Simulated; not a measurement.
# Run report: WNH$_{3}$F$_{5}$, molecular dynamics (part 1 of 3)

- system: WNH$_{3}$F$_{5}$, multiplicity 2
- method: UHF/def2-SVP

It belongs to a series of runs on one base structure; here: dynamics from the highest image of the converged band. Figures and captions count atoms from 1; the log counts them from 0 in places.

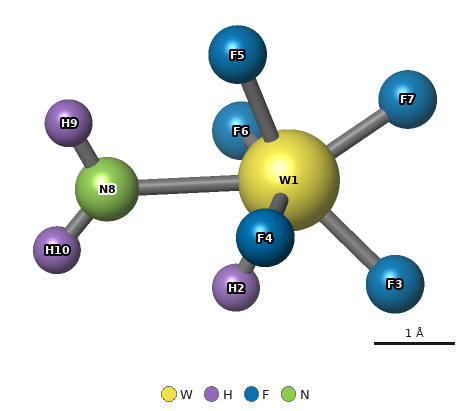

*The starting structure (ball-and-stick view, seen on its broad side; atoms are numbered from 1 in the order of the input). Sticks mark near contacts.*

Bond lengths as drawn: F–W 1.85 to 1.89 Å, H–N 1.01 Å, H–W 1.66 Å and N–W 2.29 Å.

**Key numbers**

- outcome: finished
- mean temperature over the second half: 192 K
- trajectory: 200 steps, 100 fs
- ensemble: nve
- temperature in the input: 300.0 K
- time step: 0.5 fs
- potential energy (last step): −16855.4050 eV
- mean-field energy (last step): −16855.4050 eV
- ⟨S²⟩ (last step): 0.763
- largest force (length of the vector) (last step): 1.910 eV/Å
- hardware: 4 threads of Arm Neoverse V1, 24 GiB of memory available, shared host
- wall time: 8.7 min (CPU time 33 min)
- peak memory: 0.45 GiB

**Notes**

So short a trajectory is not equilibrated.

**Input file**
```yaml
crystal:
  periodic: [false, false, false]
  atoms:
    - { symbol: W, position_ang: [0.109095, 0.038541, 0.391924] }
    - { symbol: H, position_ang: [1.478511, -0.199519, 1.301958] }
    - { symbol: F, position_ang: [1.544483, 0.645398, -0.632571] }
    - { symbol: F, position_ang: [0.062664, 1.819383, 0.893675] }
    - { symbol: F, position_ang: [-1.750982, 0.136958, 0.710274] }
    - { symbol: F, position_ang: [0.066792, -1.77694, 0.780579] }
    - { symbol: F, position_ang: [-0.378516, -0.539977, -1.296964] }
    - { symbol: "N", position_ang: [-0.272765, -0.032323, 2.647213] }
    - { symbol: H, position_ang: [-1.237279, -0.089484, 2.954041] }
    - { symbol: H, position_ang: [0.377997, -0.002038, 3.41987] }
magnetization:
  spin_polarized: true
  initial_magnetization: 1
basis:
  gaussian: { orbitals: def2-SVP }
hamiltonian:
  xc: hf
md:
  timestep: 0.5
  n_steps: 200
  ensemble: nve
  temperature: 300.0
  initial_velocities: maxwell_boltzmann
  seed: 10820
```

Command:
```bash
dft run input.yaml --threads 4 --pin off --max-ram 5120MiB --backend cpu --events-out ev --progress --plain --runs-dir out
```

**Log**
```
Engine: dft, aarch64-unknown-linux-gnu
Functional definition: HF
  exchange = exact_x
  correlation = 0
1379 factors; integrals over basis functions are off by at most 3.9e-4 eV
mean field evaluation 1: about -16842.8608 eV, gradient 5.3e1 eV
mean field evaluation 2: about -16842.8690 eV, gradient 5.3e1 eV
mean field evaluation 4: about -16854.9379 eV, gradient 5.2e0 eV
mean field evaluation 8: about -16855.5301 eV, gradient 5.1e-1 eV
mean field evaluation 16: about -16855.5412 eV, gradient 1.3e-5 eV
mean field evaluation 32: about -16852.3947 eV, gradient 1.6e0 eV
mean field -16855.54119417 eV, -619.4297137897 hartree, gradient 1.3e-5 eV, S^2 0.762776; 0 other end points of the search recorded, 0 dependent functions left out
the calculation of the forces begins
reference -16855.54119417 eV, -619.4297137897 hartree; 35, 34 occupied and 96, 97 virtual orbitals, 1379 factors
md step     0: t =     0.00 fs  T =   300.0 K  F+E_penalty+E_count = -16855.54119417 eV  E_kin = 0.310224 eV  conserved = -16855.23097018 eV  (88 SCF iters)
these checks for a lower state are left out or cut short: starts, cluster_reference, orbital_swaps, neighbouring_geometries, increment
1379 factors; integrals over basis functions are off by at most 3.9e-4 eV
mean field -16855.53907925 eV, -619.4296360676 hartree, gradient 3.6e-5 eV, S^2 0.762871; 0 other end points of the search recorded, 0 dependent functions left out
the calculation of the forces begins
reference -16855.53907925 eV, -619.4296360676 hartree; 35, 34 occupied and 96, 97 virtual orbitals, 1379 factors
md step     1: t =     0.50 fs  T =   298.0 K  F+E_penalty+E_count = -16855.53907925 eV  E_kin = 0.308157 eV  conserved = -16855.23092176 eV  (40 SCF iters)
[... from here on the SCF iterations and repeated set-up lines of each step are left out, up to the last step ...]
md step     2: t =     1.00 fs  T =   292.4 K  F+E_penalty+E_count = -16855.53325638 eV  E_kin = 0.302409 eV  conserved = -16855.23084738 eV  (40 SCF iters)
md step     3: t =     1.50 fs  T =   284.3 K  F+E_penalty+E_count = -16855.52479892 eV  E_kin = 0.294021 eV  conserved = -16855.23077840 eV  (39 SCF iters)
md step     4: t =     2.00 fs  T =   274.6 K  F+E_penalty+E_count = -16855.51473554 eV  E_kin = 0.283996 eV  conserved = -16855.23073932 eV  (39 SCF iters)
md step     5: t =     2.50 fs  T =   264.0 K  F+E_penalty+E_count = -16855.50368084 eV  E_kin = 0.272946 eV  conserved = -16855.23073435 eV  (39 SCF iters)
md step     6: t =     3.00 fs  T =   252.4 K  F+E_penalty+E_count = -16855.49176582 eV  E_kin = 0.261019 eV  conserved = -16855.23074687 eV  (39 SCF iters)
md step     7: t =     3.50 fs  T =   239.9 K  F+E_penalty+E_count = -16855.47887852 eV  E_kin = 0.248127 eV  conserved = -16855.23075141 eV  (39 SCF iters)
md step     8: t =     4.00 fs  T =   226.6 K  F+E_penalty+E_count = -16855.46503946 eV  E_kin = 0.234310 eV  conserved = -16855.23072920 eV  (38 SCF iters)
md step     9: t =     4.50 fs  T =   212.8 K  F+E_penalty+E_count = -16855.45067936 eV  E_kin = 0.220002 eV  conserved = -16855.23067770 eV  (38 SCF iters)
md step    10: t =     5.00 fs  T =   199.3 K  F+E_penalty+E_count = -16855.43667177 eV  E_kin = 0.206061 eV  conserved = -16855.23061067 eV  (38 SCF iters)
md step    11: t =     5.50 fs  T =   187.2 K  F+E_penalty+E_count = -16855.42411536 eV  E_kin = 0.193564 eV  conserved = -16855.23055114 eV  (39 SCF iters)
md step    12: t =     6.00 fs  T =   177.4 K  F+E_penalty+E_count = -16855.41397340 eV  E_kin = 0.183452 eV  conserved = -16855.23052092 eV  (39 SCF iters)
md step    13: t =     6.50 fs  T =   170.4 K  F+E_penalty+E_count = -16855.40672971 eV  E_kin = 0.176198 eV  conserved = -16855.23053216 eV  (40 SCF iters)
md step    14: t =     7.00 fs  T =   166.0 K  F+E_penalty+E_count = -16855.40220246 eV  E_kin = 0.171621 eV  conserved = -16855.23058123 eV  (41 SCF iters)
md step    15: t =     7.50 fs  T =   163.4 K  F+E_penalty+E_count = -16855.39960309 eV  E_kin = 0.168953 eV  conserved = -16855.23065008 eV  (41 SCF iters)
md step    16: t =     8.00 fs  T =   161.6 K  F+E_penalty+E_count = -16855.39782825 eV  E_kin = 0.167116 eV  conserved = -16855.23071188 eV  (41 SCF iters)
md step    17: t =     8.50 fs  T =   159.7 K  F+E_penalty+E_count = -16855.39588187 eV  E_kin = 0.165139 eV  conserved = -16855.23074253 eV  (40 SCF iters)
md step    18: t =     9.00 fs  T =   157.2 K  F+E_penalty+E_count = -16855.39325028 eV  E_kin = 0.162518 eV  conserved = -16855.23073236 eV  (40 SCF iters)
md step    19: t =     9.50 fs  T =   154.1 K  F+E_penalty+E_count = -16855.39005287 eV  E_kin = 0.159361 eV  conserved = -16855.23069194 eV  (40 SCF iters)
md step    20: t =    10.00 fs  T =   151.1 K  F+E_penalty+E_count = -16855.38687980 eV  E_kin = 0.156232 eV  conserved = -16855.23064779 eV  (40 SCF iters)
md step    21: t =    10.50 fs  T =   148.7 K  F+E_penalty+E_count = -16855.38438729 eV  E_kin = 0.153760 eV  conserved = -16855.23062775 eV  (40 SCF iters)
md step    22: t =    11.00 fs  T =   147.2 K  F+E_penalty+E_count = -16855.38287282 eV  E_kin = 0.152228 eV  conserved = -16855.23064448 eV  (40 SCF iters)
md step    23: t =    11.50 fs  T =   146.4 K  F+E_penalty+E_count = -16855.38208122 eV  E_kin = 0.151394 eV  conserved = -16855.23068756 eV  (41 SCF iters)
md step    24: t =    12.00 fs  T =   145.7 K  F+E_penalty+E_count = -16855.38135845 eV  E_kin = 0.150628 eV  conserved = -16855.23073042 eV  (39 SCF iters)
md step    25: t =    12.50 fs  T =   144.4 K  F+E_penalty+E_count = -16855.38005234 eV  E_kin = 0.149306 eV  conserved = -16855.23074642 eV  (39 SCF iters)
md step    26: t =    13.00 fs  T =   142.3 K  F+E_penalty+E_count = -16855.37791936 eV  E_kin = 0.147196 eV  conserved = -16855.23072318 eV  (37 SCF iters)
md step    27: t =    13.50 fs  T =   139.9 K  F+E_penalty+E_count = -16855.37531785 eV  E_kin = 0.144650 eV  conserved = -16855.23066759 eV  (37 SCF iters)
md step    28: t =    14.00 fs  T =   137.8 K  F+E_penalty+E_count = -16855.37310636 eV  E_kin = 0.142505 eV  conserved = -16855.23060094 eV  (37 SCF iters)
md step    29: t =    14.50 fs  T =   137.1 K  F+E_penalty+E_count = -16855.37231546 eV  E_kin = 0.141766 eV  conserved = -16855.23054913 eV  (37 SCF iters)
md step    30: t =    15.00 fs  T =   138.5 K  F+E_penalty+E_count = -16855.37374550 eV  E_kin = 0.143213 eV  conserved = -16855.23053229 eV  (37 SCF iters)
md step    31: t =    15.50 fs  T =   142.2 K  F+E_penalty+E_count = -16855.37765266 eV  E_kin = 0.147095 eV  conserved = -16855.23055755 eV  (37 SCF iters)
md step    32: t =    16.00 fs  T =   148.0 K  F+E_penalty+E_count = -16855.38363990 eV  E_kin = 0.153024 eV  conserved = -16855.23061640 eV  (37 SCF iters)
md step    33: t =    16.50 fs  T =   154.8 K  F+E_penalty+E_count = -16855.39079365 eV  E_kin = 0.160106 eV  conserved = -16855.23068768 eV  (37 SCF iters)
md step    34: t =    17.00 fs  T =   161.8 K  F+E_penalty+E_count = -16855.39801959 eV  E_kin = 0.167274 eV  conserved = -16855.23074519 eV  (37 SCF iters)
md step    35: t =    17.50 fs  T =   168.0 K  F+E_penalty+E_count = -16855.40445221 eV  E_kin = 0.173684 eV  conserved = -16855.23076818 eV  (37 SCF iters)
md step    36: t =    18.00 fs  T =   173.1 K  F+E_penalty+E_count = -16855.40976670 eV  E_kin = 0.179014 eV  conserved = -16855.23075261 eV  (38 SCF iters)
md step    37: t =    18.50 fs  T =   177.5 K  F+E_penalty+E_count = -16855.41423379 eV  E_kin = 0.183519 eV  conserved = -16855.23071433 eV  (38 SCF iters)
md step    38: t =    19.00 fs  T =   181.6 K  F+E_penalty+E_count = -16855.41846571 eV  E_kin = 0.187783 eV  conserved = -16855.23068249 eV  (39 SCF iters)
md step    39: t =    19.50 fs  T =   185.9 K  F+E_penalty+E_count = -16855.42296434 eV  E_kin = 0.192281 eV  conserved = -16855.23068320 eV  (40 SCF iters)
md step    40: t =    20.00 fs  T =   190.5 K  F+E_penalty+E_count = -16855.42772113 eV  E_kin = 0.196998 eV  conserved = -16855.23072301 eV  (39 SCF iters)
md step    41: t =    20.50 fs  T =   194.7 K  F+E_penalty+E_count = -16855.43211508 eV  E_kin = 0.201331 eV  conserved = -16855.23078443 eV  (39 SCF iters)
md step    42: t =    21.00 fs  T =   197.6 K  F+E_penalty+E_count = -16855.43517944 eV  E_kin = 0.204343 eV  conserved = -16855.23083621 eV  (38 SCF iters)
md step    43: t =    21.50 fs  T =   198.5 K  F+E_penalty+E_count = -16855.43608208 eV  E_kin = 0.205231 eV  conserved = -16855.23085123 eV  (40 SCF iters)
md step    44: t =    22.00 fs  T =   197.0 K  F+E_penalty+E_count = -16855.43454762 eV  E_kin = 0.203727 eV  conserved = -16855.23082056 eV  (66 SCF iters)
md step    45: t =    22.50 fs  T =   193.7 K  F+E_penalty+E_count = -16855.43100686 eV  E_kin = 0.200251 eV  conserved = -16855.23075584 eV  (40 SCF iters)
md step    46: t =    23.00 fs  T =   189.3 K  F+E_penalty+E_count = -16855.42642595 eV  E_kin = 0.195744 eV  conserved = -16855.23068236 eV  (38 SCF iters)
md step    47: t =    23.50 fs  T =   185.0 K  F+E_penalty+E_count = -16855.42191960 eV  E_kin = 0.191292 eV  conserved = -16855.23062741 eV  (39 SCF iters)
md step    48: t =    24.00 fs  T =   181.5 K  F+E_penalty+E_count = -16855.41832928 eV  E_kin = 0.187720 eV  conserved = -16855.23060911 eV  (39 SCF iters)
md step    49: t =    24.50 fs  T =   179.2 K  F+E_penalty+E_count = -16855.41594014 eV  E_kin = 0.185310 eV  conserved = -16855.23062994 eV  (38 SCF iters)
md step    50: t =    25.00 fs  T =   177.7 K  F+E_penalty+E_count = -16855.41444163 eV  E_kin = 0.183766 eV  conserved = -16855.23067608 eV  (38 SCF iters)
md step    51: t =    25.50 fs  T =   176.4 K  F+E_penalty+E_count = -16855.41314178 eV  E_kin = 0.182419 eV  conserved = -16855.23072309 eV  (38 SCF iters)
md step    52: t =    26.00 fs  T =   174.6 K  F+E_penalty+E_count = -16855.41134485 eV  E_kin = 0.180598 eV  conserved = -16855.23074637 eV  (39 SCF iters)
md step    53: t =    26.50 fs  T =   172.1 K  F+E_penalty+E_count = -16855.40872844 eV  E_kin = 0.177996 eV  conserved = -16855.23073285 eV  (37 SCF iters)
md step    54: t =    27.00 fs  T =   169.1 K  F+E_penalty+E_count = -16855.40553585 eV  E_kin = 0.174846 eV  conserved = -16855.23068937 eV  (37 SCF iters)
md step    55: t =    27.50 fs  T =   166.2 K  F+E_penalty+E_count = -16855.40246097 eV  E_kin = 0.171820 eV  conserved = -16855.23064133 eV  (38 SCF iters)
md step    56: t =    28.00 fs  T =   164.0 K  F+E_penalty+E_count = -16855.40025117 eV  E_kin = 0.169631 eV  conserved = -16855.23062018 eV  (37 SCF iters)
md step    57: t =    28.50 fs  T =   163.0 K  F+E_penalty+E_count = -16855.39922751 eV  E_kin = 0.168583 eV  conserved = -16855.23064423 eV  (37 SCF iters)
md step    58: t =    29.00 fs  T =   162.8 K  F+E_penalty+E_count = -16855.39900745 eV  E_kin = 0.168301 eV  conserved = -16855.23070660 eV  (38 SCF iters)
md step    59: t =    29.50 fs  T =   162.3 K  F+E_penalty+E_count = -16855.39861320 eV  E_kin = 0.167835 eV  conserved = -16855.23077826 eV  (37 SCF iters)
md step    60: t =    30.00 fs  T =   160.6 K  F+E_penalty+E_count = -16855.39691590 eV  E_kin = 0.166091 eV  conserved = -16855.23082521 eV  (37 SCF iters)
md step    61: t =    30.50 fs  T =   157.0 K  F+E_penalty+E_count = -16855.39316025 eV  E_kin = 0.162333 eV  conserved = -16855.23082677 eV  (37 SCF iters)
md step    62: t =    31.00 fs  T =   151.3 K  F+E_penalty+E_count = -16855.38729055 eV  E_kin = 0.156506 eV  conserved = -16855.23078431 eV  (37 SCF iters)
md step    63: t =    31.50 fs  T =   144.3 K  F+E_penalty+E_count = -16855.37994029 eV  E_kin = 0.149223 eV  conserved = -16855.23071733 eV  (39 SCF iters)
md step    64: t =    32.00 fs  T =   136.8 K  F+E_penalty+E_count = -16855.37213597 eV  E_kin = 0.141484 eV  conserved = -16855.23065228 eV  (38 SCF iters)
md step    65: t =    32.50 fs  T =   129.8 K  F+E_penalty+E_count = -16855.36488516 eV  E_kin = 0.134274 eV  conserved = -16855.23061126 eV  (37 SCF iters)
md step    66: t =    33.00 fs  T =   124.0 K  F+E_penalty+E_count = -16855.35883190 eV  E_kin = 0.128228 eV  conserved = -16855.23060341 eV  (36 SCF iters)
md step    67: t =    33.50 fs  T =   119.4 K  F+E_penalty+E_count = -16855.35410704 eV  E_kin = 0.123484 eV  conserved = -16855.23062342 eV  (39 SCF iters)
md step    68: t =    34.00 fs  T =   115.8 K  F+E_penalty+E_count = -16855.35040767 eV  E_kin = 0.119753 eV  conserved = -16855.23065447 eV  (38 SCF iters)
md step    69: t =    34.50 fs  T =   112.7 K  F+E_penalty+E_count = -16855.34725889 eV  E_kin = 0.116584 eV  conserved = -16855.23067510 eV  (36 SCF iters)
md step    70: t =    35.00 fs  T =   109.9 K  F+E_penalty+E_count = -16855.34434764 eV  E_kin = 0.113679 eV  conserved = -16855.23066834 eV  (35 SCF iters)
md step    71: t =    35.50 fs  T =   107.5 K  F+E_penalty+E_count = -16855.34178309 eV  E_kin = 0.111152 eV  conserved = -16855.23063065 eV  (35 SCF iters)
md step    72: t =    36.00 fs  T =   106.0 K  F+E_penalty+E_count = -16855.34014511 eV  E_kin = 0.109568 eV  conserved = -16855.23057661 eV  (37 SCF iters)
md step    73: t =    36.50 fs  T =   106.1 K  F+E_penalty+E_count = -16855.34025523 eV  E_kin = 0.109721 eV  conserved = -16855.23053442 eV  (37 SCF iters)
md step    74: t =    37.00 fs  T =   108.5 K  F+E_penalty+E_count = -16855.34274468 eV  E_kin = 0.112213 eV  conserved = -16855.23053196 eV  (39 SCF iters)
md step    75: t =    37.50 fs  T =   113.2 K  F+E_penalty+E_count = -16855.34763675 eV  E_kin = 0.117057 eV  conserved = -16855.23057941 eV  (39 SCF iters)
md step    76: t =    38.00 fs  T =   119.5 K  F+E_penalty+E_count = -16855.35419938 eV  E_kin = 0.123538 eV  conserved = -16855.23066148 eV  (37 SCF iters)
md step    77: t =    38.50 fs  T =   126.1 K  F+E_penalty+E_count = -16855.36118506 eV  E_kin = 0.130440 eV  conserved = -16855.23074469 eV  (36 SCF iters)
md step    78: t =    39.00 fs  T =   132.0 K  F+E_penalty+E_count = -16855.36734342 eV  E_kin = 0.136548 eV  conserved = -16855.23079580 eV  (37 SCF iters)
md step    79: t =    39.50 fs  T =   136.5 K  F+E_penalty+E_count = -16855.37192924 eV  E_kin = 0.141131 eV  conserved = -16855.23079873 eV  (37 SCF iters)
md step    80: t =    40.00 fs  T =   139.4 K  F+E_penalty+E_count = -16855.37494961 eV  E_kin = 0.144190 eV  conserved = -16855.23075999 eV  (92 SCF iters)
md step    81: t =    40.50 fs  T =   141.5 K  F+E_penalty+E_count = -16855.37706062 eV  E_kin = 0.146358 eV  conserved = -16855.23070265 eV  (38 SCF iters)
md step    82: t =    41.00 fs  T =   143.7 K  F+E_penalty+E_count = -16855.37920594 eV  E_kin = 0.148552 eV  conserved = -16855.23065374 eV  (39 SCF iters)
md step    83: t =    41.50 fs  T =   146.6 K  F+E_penalty+E_count = -16855.38218858 eV  E_kin = 0.151556 eV  conserved = -16855.23063266 eV  (37 SCF iters)
md step    84: t =    42.00 fs  T =   150.6 K  F+E_penalty+E_count = -16855.38636009 eV  E_kin = 0.155716 eV  conserved = -16855.23064456 eV  (38 SCF iters)
md step    85: t =    42.50 fs  T =   155.6 K  F+E_penalty+E_count = -16855.39153412 eV  E_kin = 0.160854 eV  conserved = -16855.23067993 eV  (38 SCF iters)
md step    86: t =    43.00 fs  T =   160.9 K  F+E_penalty+E_count = -16855.39713510 eV  E_kin = 0.166416 eV  conserved = -16855.23071883 eV  (37 SCF iters)
md step    87: t =    43.50 fs  T =   166.1 K  F+E_penalty+E_count = -16855.40251235 eV  E_kin = 0.171773 eV  conserved = -16855.23073895 eV  (37 SCF iters)
md step    88: t =    44.00 fs  T =   170.8 K  F+E_penalty+E_count = -16855.40729421 eV  E_kin = 0.176569 eV  conserved = -16855.23072484 eV  (37 SCF iters)
md step    89: t =    44.50 fs  T =   175.0 K  F+E_penalty+E_count = -16855.41163223 eV  E_kin = 0.180956 eV  conserved = -16855.23067642 eV  (38 SCF iters)
md step    90: t =    45.00 fs  T =   179.5 K  F+E_penalty+E_count = -16855.41620424 eV  E_kin = 0.185592 eV  conserved = -16855.23061261 eV  (39 SCF iters)
md step    91: t =    45.50 fs  T =   185.1 K  F+E_penalty+E_count = -16855.42192938 eV  E_kin = 0.191365 eV  conserved = -16855.23056423 eV  (39 SCF iters)
md step    92: t =    46.00 fs  T =   192.4 K  F+E_penalty+E_count = -16855.42950200 eV  E_kin = 0.198943 eV  conserved = -16855.23055865 eV  (39 SCF iters)
md step    93: t =    46.50 fs  T =   201.5 K  F+E_penalty+E_count = -16855.43898386 eV  E_kin = 0.208381 eV  conserved = -16855.23060289 eV  (39 SCF iters)
md step    94: t =    47.00 fs  T =   211.8 K  F+E_penalty+E_count = -16855.44970300 eV  E_kin = 0.219025 eV  conserved = -16855.23067830 eV  (38 SCF iters)
md step    95: t =    47.50 fs  T =   222.2 K  F+E_penalty+E_count = -16855.46053432 eV  E_kin = 0.229782 eV  conserved = -16855.23075182 eV  (38 SCF iters)
md step    96: t =    48.00 fs  T =   231.7 K  F+E_penalty+E_count = -16855.47039523 eV  E_kin = 0.239600 eV  conserved = -16855.23079551 eV  (37 SCF iters)
md step    97: t =    48.50 fs  T =   239.7 K  F+E_penalty+E_count = -16855.47866528 eV  E_kin = 0.247864 eV  conserved = -16855.23080118 eV  (39 SCF iters)
md step    98: t =    49.00 fs  T =   246.1 K  F+E_penalty+E_count = -16855.48531179 eV  E_kin = 0.254531 eV  conserved = -16855.23078059 eV  (39 SCF iters)
md step    99: t =    49.50 fs  T =   251.4 K  F+E_penalty+E_count = -16855.49070681 eV  E_kin = 0.259951 eV  conserved = -16855.23075574 eV  (38 SCF iters)
md step   100: t =    50.00 fs  T =   255.8 K  F+E_penalty+E_count = -16855.49528417 eV  E_kin = 0.264538 eV  conserved = -16855.23074583 eV  (39 SCF iters)
md step   101: t =    50.50 fs  T =   259.6 K  F+E_penalty+E_count = -16855.49923416 eV  E_kin = 0.268475 eV  conserved = -16855.23075903 eV  (38 SCF iters)
md step   102: t =    51.00 fs  T =   262.6 K  F+E_penalty+E_count = -16855.50236712 eV  E_kin = 0.271576 eV  conserved = -16855.23079112 eV  (39 SCF iters)
md step   103: t =    51.50 fs  T =   264.3 K  F+E_penalty+E_count = -16855.50417382 eV  E_kin = 0.273345 eV  conserved = -16855.23082893 eV  (39 SCF iters)
```
